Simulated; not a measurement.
# CH₅AlClN: what the fields show

The calculation's input:

```
crystal:
  periodic: [false, false, false]
  atoms:
    - {symbol: Al, position_ang: [-1.530943, 0.728988, -1.025379]}
    - {symbol: N, position_ang: [-0.443088, -0.426726, -0.025226]}
    - {symbol: C, position_ang: [0.839490, -0.289175, 0.652916]}
    - {symbol: H, position_ang: [-0.745350, -0.699627, -1.497368]}
    - {symbol: Cl, position_ang: [-0.714882, 2.694792, -0.851909]}
    - {symbol: H, position_ang: [-0.923768, -1.281576, 0.243750]}
    - {symbol: H, position_ang: [1.339595, 0.609254, 0.291124]}
    - {symbol: H, position_ang: [0.694754, -0.181893, 1.732901]}
    - {symbol: H, position_ang: [1.484092, -1.153936, 0.479191]}
basis:
  gaussian: {orbitals: def2-TZVPP}
hamiltonian: {xc: pbe0, dispersion: d4}
output: {orbitals: {seedname: orbitals}}
```

Launched as:

```sh
dft run in.yaml --threads 4 --pin off --events-out ev --progress --plain --max-ram 9574MiB
```

A transition-state structure; geometry: PBE0-D4/def2-TZVP.

Level of theory: RKS PBE0-D4/def2-TZVPP.

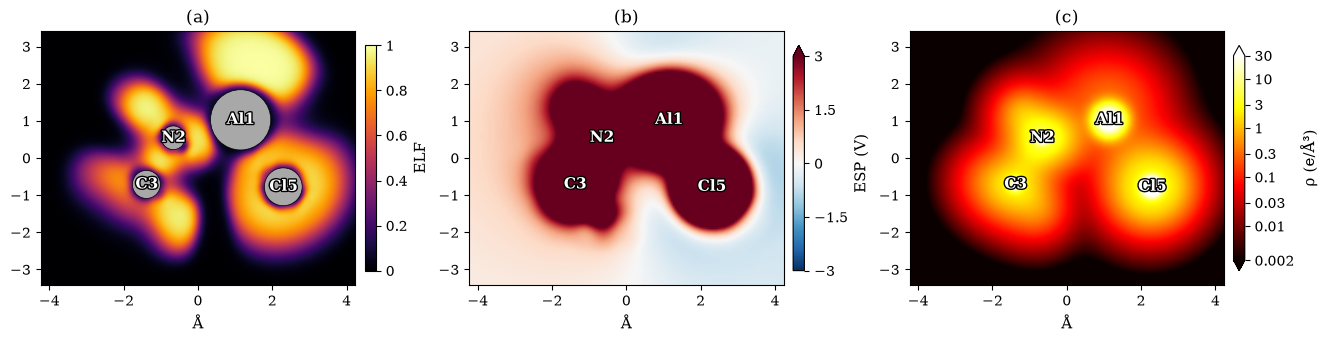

Figure 1. (a) electron localisation function; (b) electrostatic potential; (c) electron density on the plane of atoms N2, Al1 and Cl5. Grey discs cover the atomic cores in the ELF map.

**Describe what can be read from this map.**

The section cuts through Al, N, C and Cl sites.
C–N (1.46 Å): ρ is about 1.9 e/Å³ halfway; the ELF peaks at about 0.95 between the atoms, as expected for a shared electron pair.
Al–N (1.88 Å): ρ at the midpoint is about 0.69 e/Å³; the ELF peaks at about 0.90 in the valence shell of N, 0.6 Å from its nucleus, and is about 0.60 at the midpoint.
Al–Cl (2.14 Å): ρ is about 0.69 e/Å³ halfway; the ELF peaks at about 0.85 in the valence shell of Cl, 0.9 Å from its nucleus, and is about 0.80 at the midpoint.
The ELF also peaks beside Cl5, away from the bonds: lone-pair regions.
In this plane, outside the dense part of the molecule, the potential is most negative (−0.9 V) near Cl5.

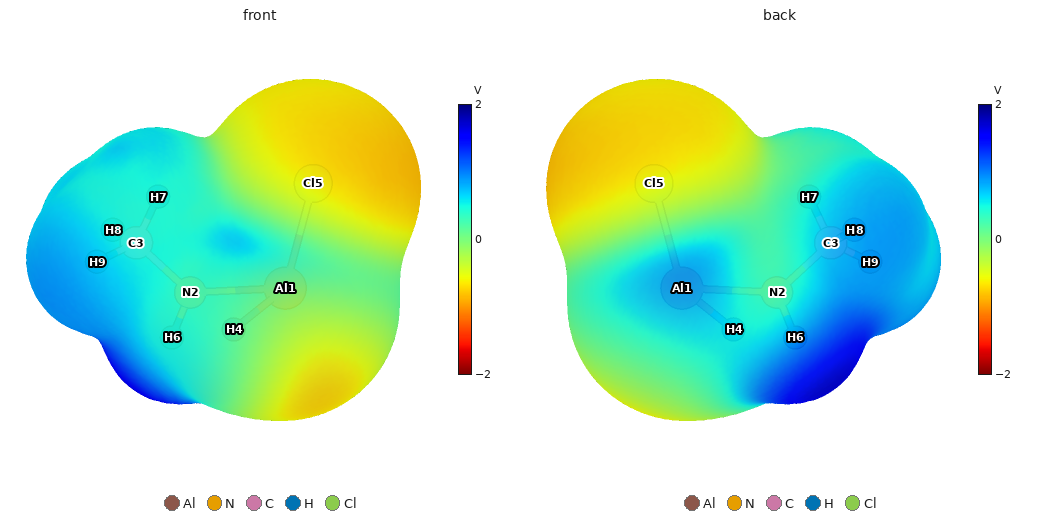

Figure 2. The electrostatic potential painted on the density surface at 0.001 e/bohr³, seen from the front and from behind; red is negative and blue positive.

**Describe the electrostatic potential map.**

The most negative region (about −0.8 V, or −18 kcal/mol for a unit charge) lies over Cl5, the most positive (about +1.7 V, or +39 kcal/mol for a unit charge) over H6.

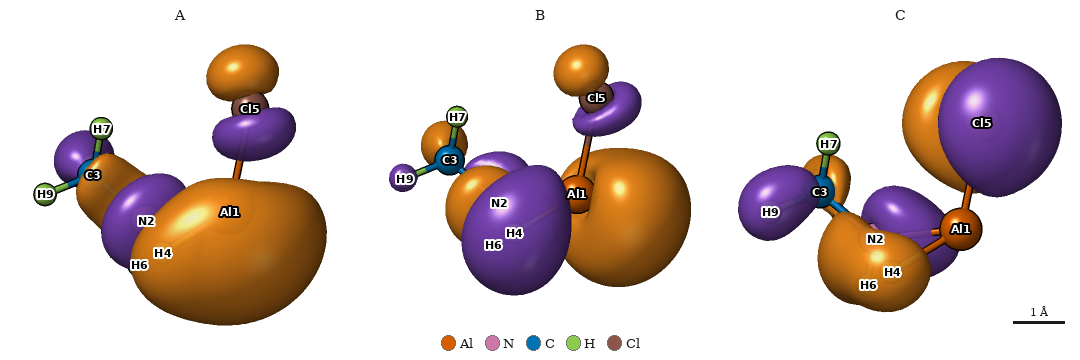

Figure 3. Three frontier orbitals at ±0.08 Å⁻³ᐟ² (orange and purple are the two phases), in no order.

**Order the three orbitals by energy and name them.**

C is the HOMO−1 (−8.64 eV). It lies mainly on Cl5 (about 60 %) and N2 (about 20 %). A is the HOMO (−5.75 eV). Its weight (Hirshfeld) is mainly on Al1 (about 55 %), N2 (about 20 %), H4 (about 10 %) and Cl5 (about 10 %). B is the LUMO (−2.01 eV). By Hirshfeld shares it lies mainly on Al1 (about 50 %), N2 (about 20 %) and H4 (about 20 %).

**What is the HOMO–LUMO gap?**

3.74 eV between the orbital energies.

Timing: the PBE0-D4/def2-TZVPP run behind this (9 atoms in its input) needed 4.5 s on 4 threads of Intel Xeon at 2.5 GHz. The host was shared with other jobs. The program was a development build.
